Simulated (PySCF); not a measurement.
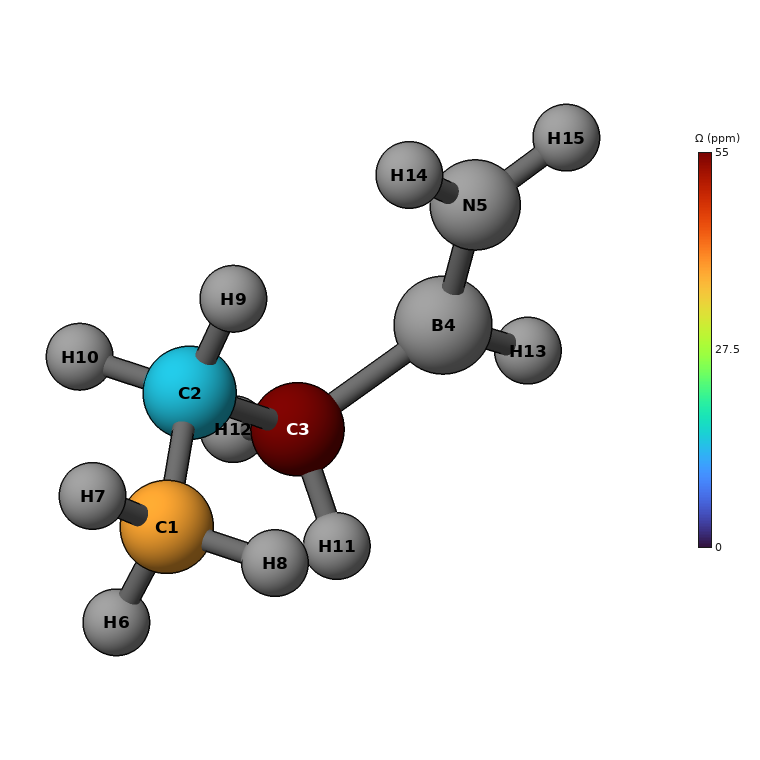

The C atoms are coloured by the span of their shielding tensor. Geometry: an image of a reaction path computed with GFN2-xTB, not a minimum. Properties computed with GIAO PBE0/pcSseg-1 NMR shielding, non-relativistic, gas phase (PySCF 2.14.0). Principal shieldings σ11 ≤ σ22 ≤ σ33, span Ω = σ33 − σ11, skew κ = 3(σiso − σ22)/Ω.

Which C atom has the most anisotropic shielding?

Answer. C3, with a span of 55 ppm.

Give the shielding tensors of the C atoms.

| atom | σ11 | σ22 | σ33 | σiso | Ω | κ |
| --- | --- | --- | --- | --- | --- | --- |
| C1 | 148.3 | 165.9 | 186.5 | 166.9 | 38.3 | 0.08 |
| C2 | 162.5 | 172.1 | 177.1 | 170.5 | 14.7 | −0.31 |
| C3 | 133.2 | 168.7 | 188.0 | 163.3 | 54.8 | −0.29 |

Shieldings and span in ppm.

The PBE0/pcSseg-1 NMR shielding run behind this (15 atoms in its input) needed 29 s of wall time on one thread (processor not recorded).
